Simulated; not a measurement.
**BBrH3OSi (SMILES [SiH3]O[B]Br) (doublet): density, localisation and related maps**

Input

```
crystal:
  periodic: [false, false, false]
  atoms:
    - {symbol: Si, position_ang: [0.147356, 0.893463, -0.014552]}
    - {symbol: O, position_ang: [-0.619925, -0.365439, 0.784822]}
    - {symbol: B, position_ang: [-0.696596, -1.669645, 0.627005]}
    - {symbol: Br, position_ang: [0.183360, -2.661939, -0.781144]}
    - {symbol: H, position_ang: [-0.341588, 0.946544, -1.410838]}
    - {symbol: H, position_ang: [-0.221322, 2.120332, 0.722856]}
    - {symbol: H, position_ang: [1.610014, 0.668684, 0.026051]}
basis:
  gaussian: {orbitals: def2-TZVPP}
magnetization: {spin_polarized: true, initial_magnetization: 1}
hamiltonian: {xc: pbe0, dispersion: d4}
output: {orbitals: {seedname: orbitals}}
```

Command:

```sh
dft run in.yaml --threads 4 --pin off --events-out ev --progress --plain --max-ram 10444MiB
```

Geometry: PBE0-D4/def2-TZVP.

Method: UKS PBE0-D4/def2-TZVPP.

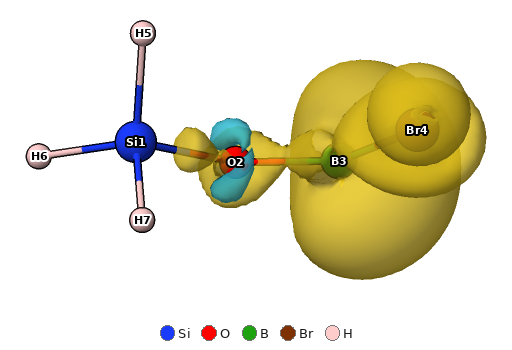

Figure 1. Isosurfaces of the spin density at +0.02 (yellow) and −0.02 e/Å³ (cyan), seen from one side.

Q: Describe the spin distribution.

A: The unpaired spin (1 electron) lies mostly on B3 (about 0.8) and Br4 (about 0.2), in electrons by Hirshfeld's partition.

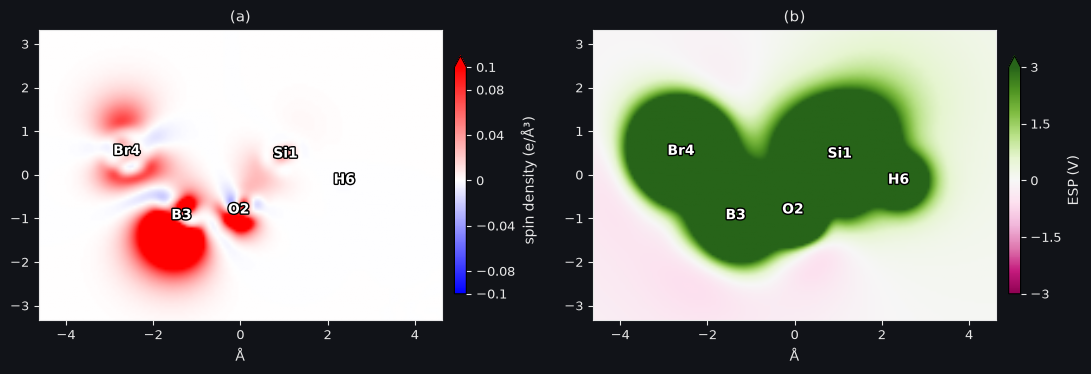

Figure 2. (a) spin density; (b) electrostatic potential on the plane of atoms O2, B3 and Br4.

Q: Describe what can be read from this map.

A: Atoms in the plane: Si, O, B, Br and H.

In this plane, outside the dense part of the molecule, the potential is most negative (−0.6 V) near B3.

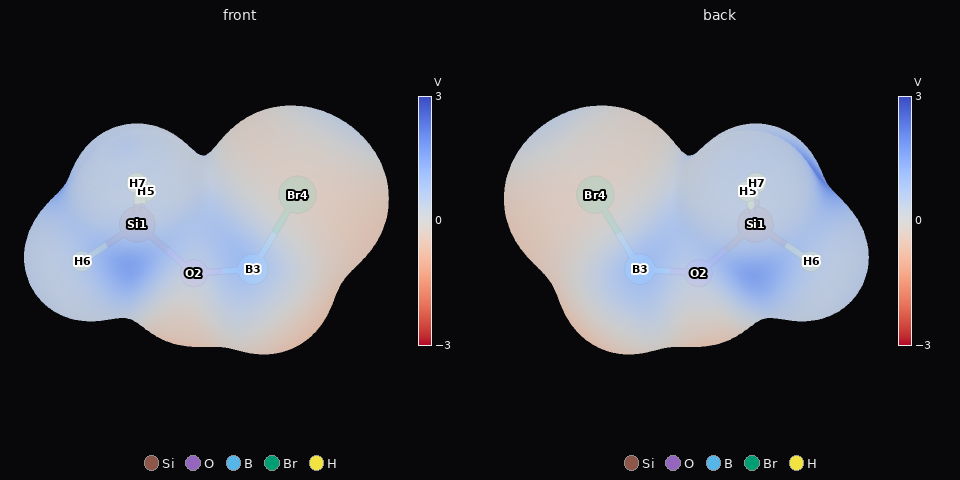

Figure 3. The molecular electrostatic potential painted on the density surface at 0.002 e/bohr³, seen from the front and from behind; red is negative and blue positive.

Q: Where is the surface potential most negative and most positive?

A: The most negative region (about −0.6 V, or −14 kcal/mol for a unit charge) lies over O2 and B3, the most positive (about +2.0 V, or +46 kcal/mol for a unit charge) over Si1. Br4 shows a σ-hole: about +0.4 V, or +9 kcal/mol for a unit charge at the tip opposite its bond, against about −0.2 V on its flanks.

Timing: a run of the PBE0-D4/def2-TZVPP single point behind this (7 atoms in its input) took 2.3 s on 4 threads of Intel Xeon 6975P-C. The host was shared, and the program was a development build.
